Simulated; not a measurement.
Single-point calculation, with input and output: CHF₂GeO (charge +1)

CHF₂GeO, charge +1, SMILES C#[O+].[F][Ge][F], computed with BLYP/aug-pcseg-1, RKS, dispersion D3(BJ).

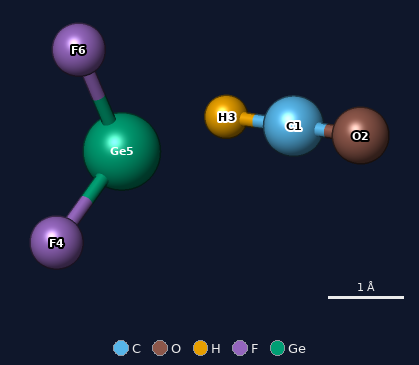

Fig. 1: The input geometry (ball-and-stick view, seen at a tilt; atoms are numbered from 1 in the order of the input). Sticks mark near contacts. Bond lengths as drawn: C–H 1.10 Å, C–O 1.09 Å and F–Ge 1.74 Å.

**Input file**
```yaml
crystal:
  periodic: [false, false, false]
  atoms:
    - symbol: C
      position_ang: [0.000660, 0.002380, 0.000800]
    - symbol: O
      position_ang: [0.164200, 1.060720, 0.207090]
    - symbol: H
      position_ang: [-0.164860, -1.063100, -0.207890]
    - symbol: F
      position_ang: [-1.338790, -2.887060, -2.416870]
    - symbol: Ge
      position_ang: [-1.689410, -3.054820, -0.715930]
    - symbol: F
      position_ang: [-0.092830, -3.543390, -0.209310]
basis:
  gaussian:
    orbitals: aug-pcseg-1.json
total_charge: 1
hamiltonian:
  xc: {name: BLYP}
  dispersion: d3bj
```

Launch command:
```bash
dft run molecule.yaml --threads 1 --pin off --max-ram 2610MiB --events-out events.jsonl --progress --plain --runs-dir runs
```

**What the program printed**
```
Functional definition: BLYP
  name "BLYP"
  parameter beta = 0.0042
  parameter a = 0.04918
  parameter b = 0.132
  parameter c = 0.2533
  parameter d = 0.349
  exchange = b88_x(beta = beta)
  correlation = lyp_c(a = a, b = b, c = c, d = d)
1191 factors; their error is unknown
mean field evaluation 1: about -65017.7509 eV, gradient 1.1e2 eV
mean field evaluation 2: about -64503.7786 eV, gradient 3.6e2 eV
mean field evaluation 4: about -65030.8666 eV, gradient 6.1e1 eV
mean field evaluation 8: about -65037.8177 eV, gradient 2.7e0 eV
mean field evaluation 16: about -65037.7772 eV, gradient 2.2e-3 eV
mean field -65037.77719829 eV, -2390.0942278483 hartree, gradient 5.3e-5 eV, S^2 0.000000; 2 other end points of the search recorded, 0 dependent functions left out
reference -65037.77761967 eV, -2390.0942433338 hartree; 32, 32 occupied and 105, 105 virtual orbitals, 1191 factors
Total energy: -65037.96947507 eV, -2390.1012938898 hartree
```

**Summary**

| quantity | value |
| --- | --- |
| outcome | converged |
| total energy | −2390.101294 hartree |
| SCF energy | −2390.094243 hartree |
| dispersion energy | −0.007051 hartree |
| basis functions | 137 |
| SCF solution under orbital rotations | stable |
| hardware | 1 thread of Intel Xeon @ 2.50GHz (Skylake/Cascade Lake), 189 GiB of memory available, shared host |
| wall time | 19 s (CPU time 11 s; the host was busy) |
| peak memory | 0.17 GiB |
